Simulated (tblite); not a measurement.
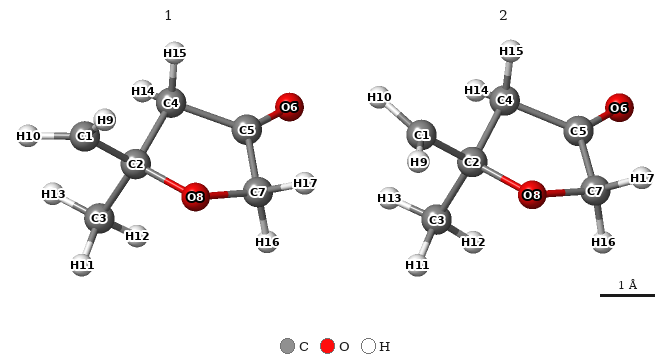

Two geometries of C6H9O2 (multiplicity 2), drawn at one scale. One is the start of a relaxation, the other its converged end. Style: ball-and-stick. Shown at a tilt.

Computed with tblite, GFN2-xTB geometry optimisation, gas phase. 

### Which of the two is the end point?

Structure 1 is the relaxed one. The largest move after the best rigid fit is that of H9, 0.87 Å. By element the largest moves are H 0.87 Å, O 0.12 Å, C 0.07 Å. Among the contacts that change: C2–C4 1.526 → 1.556 Å, C7–O8 1.431 → 1.402 Å, C5–O6 1.221 → 1.199 Å, C5–C7 1.495 → 1.516 Å. Bond angles that change, for instance: C4–C5–C7 111.0° → 106.1°, C2–C4–C5 99.7° → 103.5°, C4–C5–O6 123.6° → 127.2°. Among other motions, torsion angles change about C1–C2 by about 55°. The energy falls by 0.194 eV in 90 geometry steps.

The GFN2-xTB geometry optimisation behind this (17 atoms in its input) took 0.53 s on one thread of Arm Neoverse V1, with a peak memory of 0.18 GiB. The host was shared, so the time is rough.
